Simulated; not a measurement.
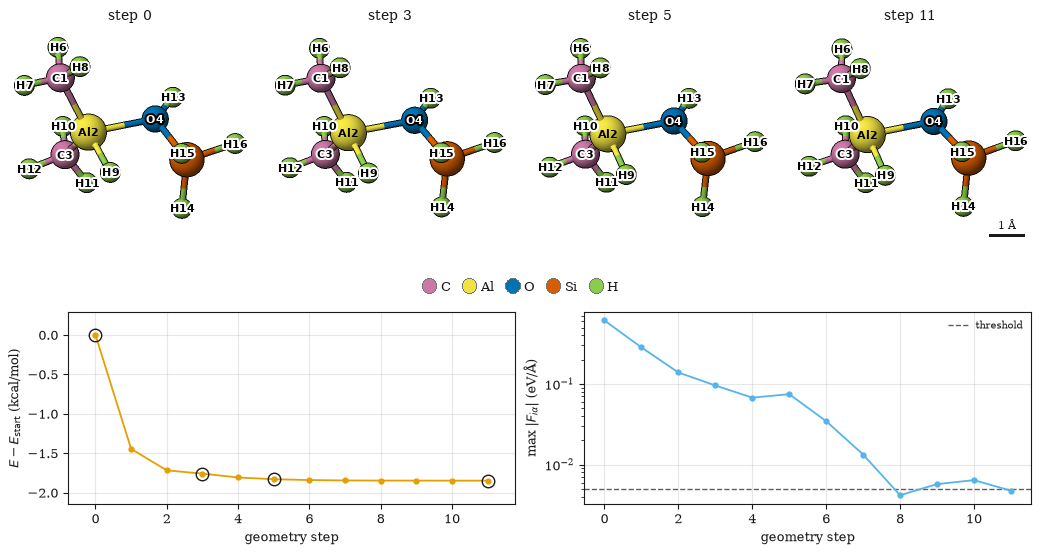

Frames of a relaxation of C$_{2}$H$_{11}$AlOSi, marked on the history of the run. Style: ball-and-stick. Shown from a free direction.

The start comes from PBE-D4/def2-SVP.

All numbers below come from an electronic-structure code, RKS PBE0-D4/def2-TZVP. (force threshold 0.005 eV/Å; at most 150 steps)

Question: Describe the path.

Answer: Over 11 geometry steps the energy falls by 1.85 kcal/mol. The largest force component goes from 0.61 to 0.0048 eV/Å. An H atom moves most after the best rigid fit: 0.17 Å. By element the largest moves are H 0.17 Å, Al 0.09 Å, O 0.09 Å, Si 0.08 Å, C 0.04 Å. Some distances before and after: O–Si 1.759 → 1.706 Å, Al–H 1.660 → 1.631 Å, H–Si 1.517 → 1.491 Å, H–Si 1.494 → 1.474 Å. Bond angles that change, for instance: Al–O–H 134.0° → 128.5°, Al–O–Si 108.4° → 113.0°, O–Al–H 80.4° → 84.5°. From step 0 to 3: an H atom moves most (0.07 Å), energy −1.76 kcal/mol. From step 3 to 5: an H atom moves most (0.08 Å), energy −0.07 kcal/mol. From step 5 to 11: an H atom moves most (0.04 Å), energy −0.02 kcal/mol.

```json
{"step": "0", "E − E(0), kcal/mol": "0.00", "largest force component, eV/Å": "0.6122"}
{"step": "1", "E − E(0), kcal/mol": "-1.44", "largest force component, eV/Å": "0.2840"}
{"step": "2", "E − E(0), kcal/mol": "-1.72", "largest force component, eV/Å": "0.1389"}
{"step": "3", "E − E(0), kcal/mol": "-1.76", "largest force component, eV/Å": "0.0958"}
{"step": "4", "E − E(0), kcal/mol": "-1.81", "largest force component, eV/Å": "0.0677"}
{"step": "5", "E − E(0), kcal/mol": "-1.83", "largest force component, eV/Å": "0.0748"}
{"step": "6", "E − E(0), kcal/mol": "-1.84", "largest force component, eV/Å": "0.0346"}
{"step": "7", "E − E(0), kcal/mol": "-1.84", "largest force component, eV/Å": "0.0134"}
{"step": "8", "E − E(0), kcal/mol": "-1.84", "largest force component, eV/Å": "0.0042"}
{"step": "9", "E − E(0), kcal/mol": "-1.85", "largest force component, eV/Å": "0.0057"}
{"step": "10", "E − E(0), kcal/mol": "-1.85", "largest force component, eV/Å": "0.0064"}
{"step": "11", "E − E(0), kcal/mol": "-1.85", "largest force component, eV/Å": "0.0048"}
```

The PBE0-D4/def2-TZVP relaxation behind this (16 atoms in its input) took 59 s of wall time on 4 threads of Arm Neoverse V2. Command: `dft run in.yaml --threads 4 --pin off --events-out ev --progress --plain --max-ram 11315MiB`. The host was shared, and the program was a development build.
